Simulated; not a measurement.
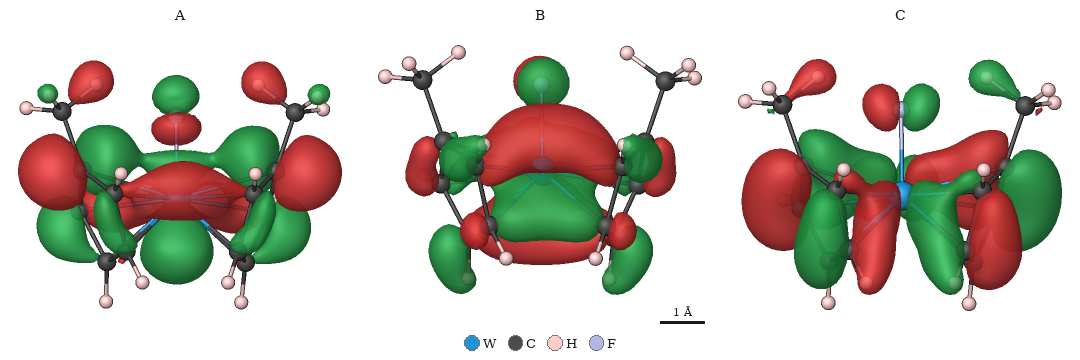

Figure. C12H14F2W (W(C5H4Me)2F2). Three frontier orbitals at ±0.08 Å⁻³ᐟ² (green and red are the two phases), in no order.

Geometry: PBE0-D4/def2-SVP; core potentials replace the inner electrons of W.

The calculation used RKS PBE0-D4/def2-TZVP.

Input

```
crystal:
  periodic: [false, false, false]
  atoms:
    - {symbol: W, position_ang: [-0.084527, -0.416761, -0.056619]}
    - {symbol: C, position_ang: [0.355276, -0.049123, 2.315516]}
    - {symbol: C, position_ang: [1.649850, 0.467857, 2.831253]}
    - {symbol: C, position_ang: [-0.728486, 0.741112, 1.826010]}
    - {symbol: C, position_ang: [-1.755955, -0.169118, 1.389693]}
    - {symbol: C, position_ang: [-1.265661, -1.518281, 1.504808]}
    - {symbol: C, position_ang: [0.037433, -1.401191, 2.082525]}
    - {symbol: H, position_ang: [2.145683, -0.275744, 3.469626]}
    - {symbol: H, position_ang: [1.500987, 1.392016, 3.407207]}
    - {symbol: H, position_ang: [2.306700, 0.688023, 1.973293]}
    - {symbol: H, position_ang: [-0.811920, 1.822743, 1.914501]}
    - {symbol: H, position_ang: [-2.775207, 0.111519, 1.147310]}
    - {symbol: H, position_ang: [-1.818369, -2.441660, 1.347995]}
    - {symbol: H, position_ang: [0.731117, -2.227845, 2.227584]}
    - {symbol: C, position_ang: [0.197501, 0.605591, -2.255378]}
    - {symbol: C, position_ang: [1.457506, 1.263149, -2.690302]}
    - {symbol: C, position_ang: [-0.110971, -0.762396, -2.387722]}
    - {symbol: C, position_ang: [-1.373737, -1.053220, -1.781674]}
    - {symbol: C, position_ang: [-1.847491, 0.203710, -1.262836]}
    - {symbol: C, position_ang: [-0.846626, 1.213088, -1.495156]}
    - {symbol: H, position_ang: [1.280861, 2.317166, -2.948332]}
    - {symbol: H, position_ang: [1.891493, 0.749269, -3.559255]}
    - {symbol: H, position_ang: [2.180373, 1.220055, -1.857986]}
    - {symbol: H, position_ang: [0.567578, -1.506710, -2.801417]}
    - {symbol: H, position_ang: [-1.920219, -1.990729, -1.853376]}
    - {symbol: H, position_ang: [-2.846658, 0.391845, -0.885096]}
    - {symbol: H, position_ang: [-0.929408, 2.275059, -1.271336]}
    - {symbol: F, position_ang: [1.743338, 0.345935, -0.011372]}
    - {symbol: F, position_ang: [1.069529, -1.995350, -0.319445]}
basis:
  gaussian: {orbitals: def2-TZVP, initial_orbitals: start.molden}
hamiltonian: {xc: pbe0, dispersion: d4}
scf: {omitted_lower_state_checks: [starts]}
output: {forces: true, orbitals: {seedname: orbitals}}
```

Launched as:

```sh
dft run in.yaml --threads 6 --pin off --events-out ev --progress --plain --max-ram 7833MiB
```

Question: Which picture is the HOMO−1, the HOMO and the LUMO?

Answer: C is the HOMO−1 (−7.09 eV). It lies mainly on F29 (about 15 %), W1 (about 15 %), C17 (about 10 %), C7 (about 10 %), C5 (about 10 %) and C19 (about 10 %). B is the HOMO (−4.84 eV). Its weight (Hirshfeld) is mainly on W1 (about 50 %) and F29 (about 5 %). A is the LUMO (−0.56 eV). Its weight (Hirshfeld) is mainly on W1 (about 30 %), C2 (about 15 %) and C15 (about 15 %).

Question: What is the HOMO–LUMO gap?

Answer: 4.28 eV between the orbital energies.

Timing: the PBE0-D4/def2-TZVP single point behind this (29 atoms in its input) took 26 s on 6 threads of Intel Xeon 6975P-C. The host was shared, and the program was a development build.
